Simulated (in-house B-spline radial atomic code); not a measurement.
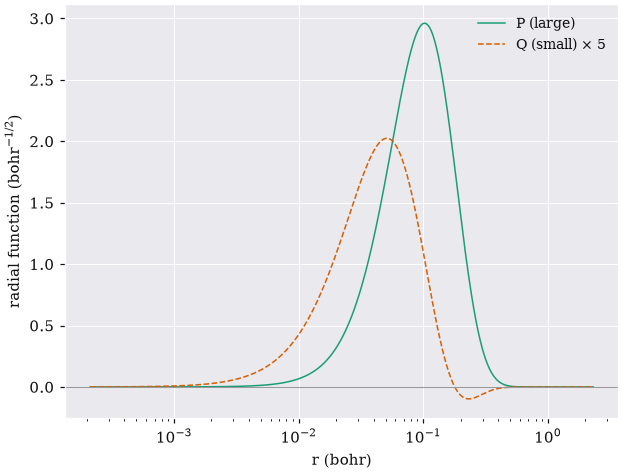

Pu⁷³⁺ (Z = 94, 21 electrons) in the configuration [Ar] 3d2 6p1 (open shells shared over both j by 2j + 1). Level of theory: Dirac-Hartree-Fock, average of configuration, Fermi nucleus, basis-set limit. Computed with an in-house B-spline radial code.

The plot shows the large and small radial components of the 3d3/2 spinor.

What does the plot show?

Answer. The spinor has κ = 2: the large component has l = 2 and 0 radial nodes, the small one has l = 1. The small component carries 1.0 % of the norm; ⟨r⟩ = 0.121 bohr and the eigenvalue is −9471 eV.

Time and hardware: the calculation behind this took 0.38 s of wall time on one thread (processor not recorded).
